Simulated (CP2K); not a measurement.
# GFN2-xTB run of BCNF2 (SMILES N#CB(F)F)

Aim: the vertical ionisation energy of BCNF2 at GFN2-xTB, from 2 runs. 

The results are computed with CP2K 2026.2.

5 further runs of the same task are left out: 2 that didn't finish, 3 set aside as unsound or not needed. Runs told in other sessions of the task aren't counted.

## 1. The structure to begin with

BCNF2 has 5 atoms, charge 0, and is taken as a singlet. As SMILES, `N#CB(F)F`. Geometry: relaxed at PBE0-D4/def2-TZVP.

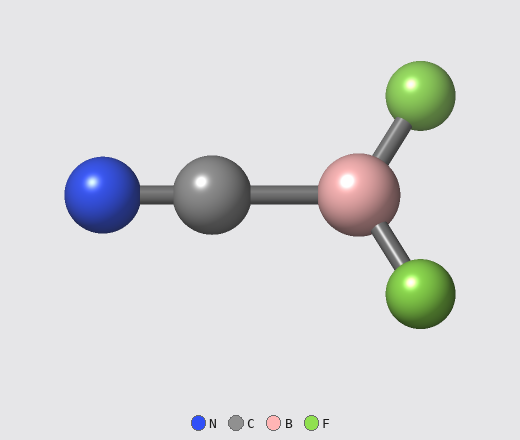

The structure, seen from a chosen angle (nitrogen blue, carbon grey, boron pink, fluorine green).

## 2. A single-point energy at GFN2-xTB

The input, gas.inp:

```
&FORCE_EVAL
   METHOD QUICKSTEP
   &DFT
      CHARGE 0
      MULTIPLICITY 1
      &QS
         METHOD XTB
         EPS_DEFAULT 1.0E-10
         &XTB
            GFN_TYPE TBLITE
            &TBLITE
               METHOD GFN2
            &END TBLITE
            CHECK_ATOMIC_CHARGES F
         &END XTB
      &END QS
      &POISSON
         PERIODIC NONE
         POISSON_SOLVER ANALYTIC
      &END POISSON
      &SCF
         SCF_GUESS ATOMIC
         EPS_SCF 1.0E-06
         MAX_SCF 150
         ADDED_MOS 8
         &DIAGONALIZATION
            ALGORITHM STANDARD
         &END DIAGONALIZATION
         &MIXING
            METHOD DIRECT_P_MIXING
            ALPHA 0.4
         &END MIXING
         &SMEAR ON
            METHOD FERMI_DIRAC
            ELECTRONIC_TEMPERATURE [K] 300
         &END SMEAR
      &END SCF
      &PRINT
         &MOMENTS
            PERIODIC F
            REFERENCE COM
            MAX_MOMENT 1
         &END MOMENTS
         &MO ON
            ENERGIES T
            OCCUPATION_NUMBERS T
            NDIGITS 6
            &EACH
               QS_SCF 0
            &END EACH
            ADD_LAST NUMERIC
         &END MO
         &HIRSHFELD OFF
         &END HIRSHFELD
      &END PRINT
   &END DFT
   &SUBSYS
      &CELL
         ABC [angstrom] 14.2 15.1 13.7
         PERIODIC NONE
      &END CELL
      &COORD
         N      6.016850     9.083800     7.721450
         C      6.412550     8.098900     7.279750
         B      6.943950     6.776700     6.686650
         F      8.183150     6.421300     6.894250
         F      6.153250     6.016200     5.978550
      &END COORD
   &END SUBSYS
&END FORCE_EVAL

&GLOBAL
   PROJECT gas
   RUN_TYPE ENERGY
   PRINT_LEVEL MEDIUM
&END GLOBAL
```

Command:

```sh
$ OMP_NUM_THREADS=1 cp2k.psmp -i gas.inp > gas.out 2>&1
```

Output:

```text
CP2K| version string:                                       CP2K version 2026.2
[...]
 GLOBAL| Method name                                                        CP2K
[...]
 GLOBAL| Run type                                                         ENERGY
[...]
                             - Atoms:                                          5
[...]
                             - Spherical basis functions:                     20
[...]
 Number of electrons:                                                         26
[...]
  *** SCF run converged in    17 steps ***
[...]
  Fermi energy:                                                -0.35880126030299
[...]
 TB_DIPOLE| Moment [Debye]          0.01102211      -0.02780941      -0.01249553
 TB_DIPOLE| Derivative [a.u.]       0.00000000       0.00000000       0.00000000
[...]
 ENERGY| Total FORCE_EVAL ( QS ) energy [hartree]            -15.796882374764470
[...]
```

It took 0.26 s on 1 thread of Arm Neoverse V1, shared host.

## 3. The doublet cation at the same level

The input, job.inp:

```
&GLOBAL
   PROJECT_NAME job
   RUN_TYPE ENERGY
   PRINT_LEVEL MEDIUM
&END GLOBAL
&FORCE_EVAL
   METHOD QUICKSTEP
   &DFT
      CHARGE 1
      MULTIPLICITY 2
      UKS T
      # Quickstep
      &QS
         METHOD XTB
         EPS_DEFAULT 1.0E-10
         &XTB
            GFN_TYPE TBLITE
            &TBLITE
               METHOD GFN2
            &END TBLITE
            CHECK_ATOMIC_CHARGES F
         &END XTB
      &END QS
      &POISSON
         PERIODIC NONE
         POISSON_SOLVER ANALYTIC
      &END POISSON
      # self-consistent field
      &SCF
         SCF_GUESS ATOMIC
         EPS_SCF 1.0E-06
         MAX_SCF 150
         ADDED_MOS 8
         &DIAGONALIZATION
            ALGORITHM STANDARD
         &END DIAGONALIZATION
         &MIXING
            METHOD DIRECT_P_MIXING
            ALPHA 0.4
         &END MIXING
         &SMEAR ON
            METHOD FERMI_DIRAC
            ELECTRONIC_TEMPERATURE [K] 300
            FIXED_MAGNETIC_MOMENT 1.0
         &END SMEAR
      &END SCF
      &PRINT
         &MOMENTS
            PERIODIC F
            REFERENCE COM
            MAX_MOMENT 1
         &END MOMENTS
         &MO ON
            ENERGIES T
            OCCUPATION_NUMBERS T
            NDIGITS 6
            &EACH
               QS_SCF 0
            &END EACH
            ADD_LAST NUMERIC
         &END MO
         &HIRSHFELD OFF
         &END HIRSHFELD
      &END PRINT
   &END DFT
   # structure
   &SUBSYS
      &CELL
         ABC 14.2 15.1 13.7
         PERIODIC NONE
      &END CELL
      &COORD
         N      6.016850     9.083800     7.721450
         C      6.412550     8.098900     7.279750
         B      6.943950     6.776700     6.686650
         F      8.183150     6.421300     6.894250
         F      6.153250     6.016200     5.978550
      &END COORD
   &END SUBSYS
&END FORCE_EVAL
```

Command:

```sh
$ OMP_NUM_THREADS=1 cp2k.psmp job.inp > job.out
```

Output:

```text
CP2K| version string:                                       CP2K version 2026.2
[...]
 GLOBAL| Method name                                                        CP2K
[...]
 GLOBAL| Run type                                                         ENERGY
[...]
                             - Atoms:                                          5
[...]
                             - Spherical basis functions:                     20
[...]
 Number of electrons:                                                         13
[...]
  *** SCF run converged in    18 steps ***
[...]
  Fermi energy:                                                -0.71990802275312
[...]
 TB_DIPOLE| Moment [Debye]         -1.03784872       2.58234589       1.15822266
 TB_DIPOLE| Derivative [a.u.]       0.00000000       0.00000000       0.00000000
[...]
 ENERGY| Total FORCE_EVAL ( QS ) energy [hartree]            -15.180239023779517
[...]
```

It took 0.3 s on 1 thread of Arm Neoverse V1, shared host.

## 4. Outcome

Level: GFN2-xTB.

| quantity | value |
| --- | --- |
| singlet BCNF2: total energy | -15.79688 Eh |
| singlet BCNF2: dipole moment (from atomic charges alone) | 0.03 D |
| singlet BCNF2: HOMO energy | -12.58 eV |
| singlet BCNF2: LUMO energy | -8.87 eV |
| singlet BCNF2: HOMO–LUMO gap | 3.71 eV |
| singlet BCNF2: dispersion energy | -4.94 kJ/mol |
| doublet cation: total energy | -15.18024 Eh |
| doublet cation: HOMO energy (highest over α and β) | -21.26 eV |
| doublet cation: LUMO energy (lowest over α and β) | -20.77 eV |
| doublet cation: dispersion energy | -4.17 kJ/mol |
| vertical ionisation energy (to the doublet cation) | 16.780 eV |

Removing an electron at fixed nuclei costs 16.78 eV (387 kcal/mol). No empirical shift is applied, and without it xTB methods put this difference several eV too high. The dipole (singlet BCNF2) comes from point charges on the atoms alone, without atomic dipoles, so it is partial.
